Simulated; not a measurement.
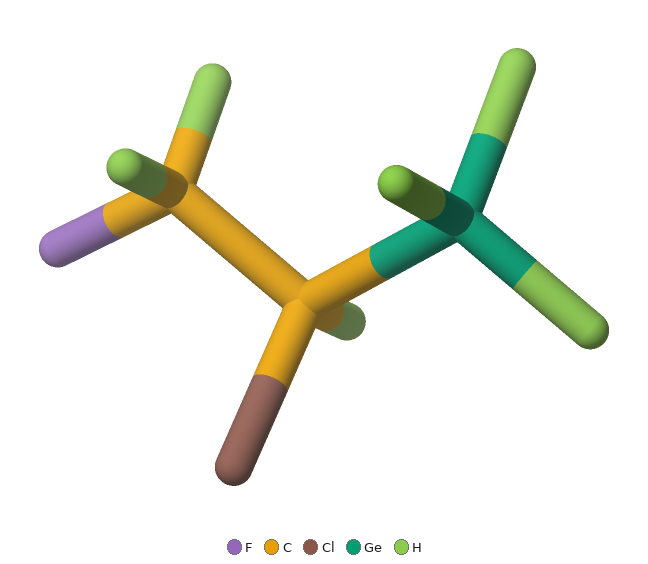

The structure as it stands in the input.

Input:

```yaml
crystal:
  periodic: [false, false, false]
  atoms:
    - {symbol: F, position_ang: [1.126500, -1.844000, 1.542500]}
    - {symbol: C, position_ang: [0.899100, -0.587100, 0.891800]}
    - {symbol: C, position_ang: [-0.393400, -0.619100, 0.026100]}
    - {symbol: Cl, position_ang: [-0.142900, -1.853100, -1.232700]}
    - {symbol: Ge, position_ang: [-0.654300, 1.105200, -0.819600]}
    - {symbol: H, position_ang: [1.790500, -0.359300, 0.257100]}
    - {symbol: H, position_ang: [0.843000, 0.213600, 1.666700]}
    - {symbol: H, position_ang: [-1.197100, -0.841600, 0.674100]}
    - {symbol: H, position_ang: [-0.802300, 2.214900, 0.336300]}
    - {symbol: H, position_ang: [0.554400, 1.457400, -1.686200]}
    - {symbol: H, position_ang: [-1.958100, 1.056100, -1.635500]}
basis:
  gaussian: {orbitals: def2-SVP}
hamiltonian: {xc: pbe, dispersion: d4}
relax: {f_tol: 0.03, max_steps: 200}
```

It was started with:

```sh
dft run in.yaml --threads 2 --pin off --events-out ev --progress --plain --max-ram 22528MiB --backend cpu
```

Result (its end):

```
mean field -73895.01263892 eV, -2715.5916266416 hartree, gradient 1.8e-5 eV, S^2 0.000000; 1 other end points of the search recorded, 0 dependent functions left out
the calculation of the forces begins
reference -73895.01267307 eV, -2715.5916278966 hartree; 38, 38 occupied and 84, 84 virtual orbitals, 1358 factors
Total energy: -73895.26245464 eV, -2715.6008072001 hartree
Atom 0 at     1.080400    -1.813337     1.577973 Å, force     0.013146    -0.002876     0.005727 eV/Å
Atom 1 at     0.932678    -0.612714     0.907799 Å, force    -0.006444    -0.012261     0.000856 eV/Å
Atom 2 at    -0.314005    -0.607256     0.051625 Å, force     0.020308    -0.008307    -0.015360 eV/Å
Atom 3 at    -0.194935    -1.842905    -1.273247 Å, force    -0.009076     0.008819     0.008126 eV/Å
Atom 4 at    -0.668676     1.157606    -0.801362 Å, force    -0.011512     0.004041    -0.020321 eV/Å
Atom 5 at     1.836648    -0.435705     0.282691 Å, force    -0.004793     0.003687     0.000607 eV/Å
Atom 6 at     0.852229     0.208670     1.658281 Å, force     0.005294     0.003614     0.016605 eV/Å
Atom 7 at    -1.187927    -0.897721     0.669080 Å, force    -0.008362     0.005663    -0.000004 eV/Å
Atom 8 at    -0.840969     2.247799     0.293013 Å, force     0.002362    -0.005003     0.005734 eV/Å
Atom 9 at     0.532833     1.509504    -1.711052 Å, force     0.001574     0.000469     0.001004 eV/Å
Atom 10 at    -1.962877     1.029060    -1.634201 Å, force    -0.002498     0.002156    -0.002973 eV/Å
Dipole moment:    -0.076849     0.441036     0.083966 e Å
```

Timing: the run behind this (11 atoms in its input) took 14 s on 2 threads of AMD EPYC 7R13. The host was shared, and the program was a development build.
